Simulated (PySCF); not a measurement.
# HS− (hydrosulfide) at CCSDT(Q)/SBKJC (core potential)

Aim: the energy change on altering one bond length of HS− (hydrosulfide) at CCSDT(Q)/SBKJC (core potential), from 2 runs. Input form: a Python script.

The results are computed with PySCF 2.14.0.

### Step 1. The structure to begin with

HS−: 2 atoms, total charge -1, spin state singlet. SMILES: `[SH-]`. The shape is that of a PBE0-D4/def2-TZVPD optimisation.

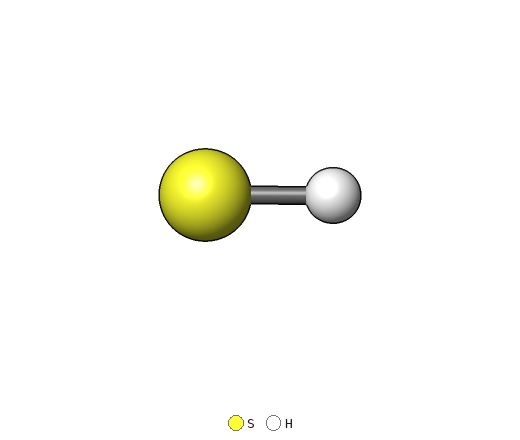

Viewed from a chosen angle; sulfur yellow, hydrogen white.

### Step 2. The energy at CCSDT(Q)/SBKJC (core potential)

The input, input.py:

```python
from pyscf import gto, scf, cc

mol = gto.M(
    atom=[
    ('S', (0.574700, -0.187900, 0.295500)),
    ('H', (-0.574700, 0.187900, -0.295500)),
],
    max_memory=1860,
    charge=-1,
    ecp={'S': 'sbkjc'},
    verbose=4,
    basis='sbkjc',
    spin=0,
)

myscf = scf.RHF(mol)
myscf.conv_tol = 1e-10
myscf.kernel()
if not myscf.converged:
    myscf = myscf.newton().run(myscf.mo_coeff, myscf.mo_occ)

mycc = cc.CCSDT(myscf)
mycc.kernel()
e_bracket, e_q = mycc.ccsdt_q()
energy = mycc.e_tot + e_q
print(f'total energy: {energy:.8f} hartree')
```

On the command line:

```sh
$ OMP_NUM_THREADS=1 python input.py
```

What it wrote:

```text
PySCF version 2.14.0

[INPUT] num. atoms = 2
[INPUT] num. electrons = 8
[INPUT] charge = -1
[INPUT] spin (= nelec alpha-beta = 2S) = 0
[INPUT] symmetry False subgroup None
[INPUT] Mole.unit = angstrom
[INPUT] Symbol           X                Y                Z      unit          X                Y                Z       unit  Magmom
[INPUT]  1 S      0.574700000000  -0.187900000000   0.295500000000 AA    1.086025603788  -0.355079538806   0.558414069809 Bohr   0.0
[INPUT]  2 H     -0.574700000000   0.187900000000  -0.295500000000 AA   -1.086025603788   0.355079538806  -0.558414069809 Bohr   0.0

nuclear repulsion = 2.35894595498088
number of shells = 6
number of NR pGTOs = 19
number of NR cGTOs = 10
basis = sbkjc
ecp = {'S': 'sbkjc'}

[... 33 lines left out ...]
converged SCF energy = -10.5041901030456
[... 15 lines left out ...]
WARN: A large `blksize` is being used, which may cause large memory consumption
[... 3 lines left out ...]
WARN: A large `blksize_oovv` is being used, which may cause large memory consumption
[... 3 lines left out ...]
WARN: A large `blksize_oooo` is being used, which may cause large memory consumption
[... 13 lines left out ...]
Init t2, MP2 energy = -10.546903352570  E_corr(MP2) -0.042713249524
[... 9 lines left out ...]
RCCSDT converged
[... 5 lines left out ...]
total energy: -10.55749827 hartree
```

It took 0.83 s on 1 thread of Arm Neoverse V1, shared host; peak memory 0.12 GiB.

### Step 3. The distorted shape, same level

The input, job.py:

```python
from pyscf import gto, scf, cc

system = gto.M(
    atom=[
    ('S', (1.953957, -0.638852, 1.004688)),
    ('H', (-0.574700, 0.187900, -0.295500)),
],
    charge=-1,
    verbose=4,
    basis='sbkjc',
    max_memory=1860,
    ecp={'S': 'sbkjc'},
)

mf = scf.RHF(system)
mf.conv_tol = 1e-10
mf.kernel()
if not mf.converged:
    mf = mf.newton().run(mf.mo_coeff, mf.mo_occ)

mycc = cc.CCSDT(mf)
mycc.kernel()
e_bracket, e_q = mycc.ccsdt_q()
e_tot = mycc.e_tot + e_q
print(f'total energy: {e_tot:.8f} hartree')
```

On the command line:

```sh
$ OMP_NUM_THREADS=1 python job.py
```

What it wrote:

```text
PySCF version 2.14.0

[INPUT] num. atoms = 2
[INPUT] num. electrons = 8
[INPUT] charge = -1
[INPUT] spin (= nelec alpha-beta = 2S) = 0
[INPUT] symmetry False subgroup None
[INPUT] Mole.unit = angstrom
[INPUT] Symbol           X                Y                Z      unit          X                Y                Z       unit  Magmom
[INPUT]  1 S      1.953957000000  -0.638852000000   1.004688000000 AA    3.692443589177  -1.207255314131   1.898585160637 Bohr   0.0
[INPUT]  2 H     -0.574700000000   0.187900000000  -0.295500000000 AA   -1.086025603788   0.355079538806  -0.558414069809 Bohr   0.0

nuclear repulsion = 1.07225799041938
number of shells = 6
number of NR pGTOs = 19
number of NR cGTOs = 10
basis = sbkjc
ecp = {'S': 'sbkjc'}

[... 33 lines left out ...]
converged SCF energy = -10.3351117098254
[... 15 lines left out ...]
WARN: A large `blksize` is being used, which may cause large memory consumption
[... 3 lines left out ...]
WARN: A large `blksize_oovv` is being used, which may cause large memory consumption
[... 3 lines left out ...]
WARN: A large `blksize_oooo` is being used, which may cause large memory consumption
[... 13 lines left out ...]
Init t2, MP2 energy = -10.407130704403  E_corr(MP2) -0.072018994577
[... 15 lines left out ...]
RCCSDT converged
[... 5 lines left out ...]
total energy: -10.45836634 hartree
```

It took 0.91 s on 1 thread of Arm Neoverse V1, shared host; peak memory 0.12 GiB.

### Step 4. Summary of results

Level: CCSDT(Q)/SBKJC (core potential).

| quantity | value |
| --- | --- |
| first shape: total energy | -10.55750 Eh |
| first shape: HOMO energy (Hartree–Fock orbitals) | -2.07 eV |
| first shape: LUMO energy (Hartree–Fock orbitals) | 12.77 eV |
| first shape: HOMO–LUMO gap (to an unbound level, set by the basis) | 14.84 eV |
| first shape: correlation energy | -53.3 mEh |
| first shape: T1 diagnostic | 0.005 |
| distorted shape: total energy | -10.45837 Eh |
| distorted shape: HOMO energy (Hartree–Fock orbitals) | -2.31 eV |
| distorted shape: LUMO energy (Hartree–Fock orbitals) | 4.82 eV |
| distorted shape: HOMO–LUMO gap (to an unbound level, set by the basis) | 7.12 eV |
| distorted shape: correlation energy | -123.3 mEh |
| distorted shape: T1 diagnostic | 0.081 |
| energy change with the S1–H2 bond stretched from 1.346 to 2.961 Å | 2.698 eV |

In words: With the S1–H2 bond stretched from 1.346 to 2.961 Å the energy rises by 2.70 eV (62 kcal/mol). The first shape isn't relaxed at this level, so the change isn't measured from a minimum. The T1 diagnostic (distorted shape) of 0.081 is above the customary mark for such species, so a single reference may not serve.
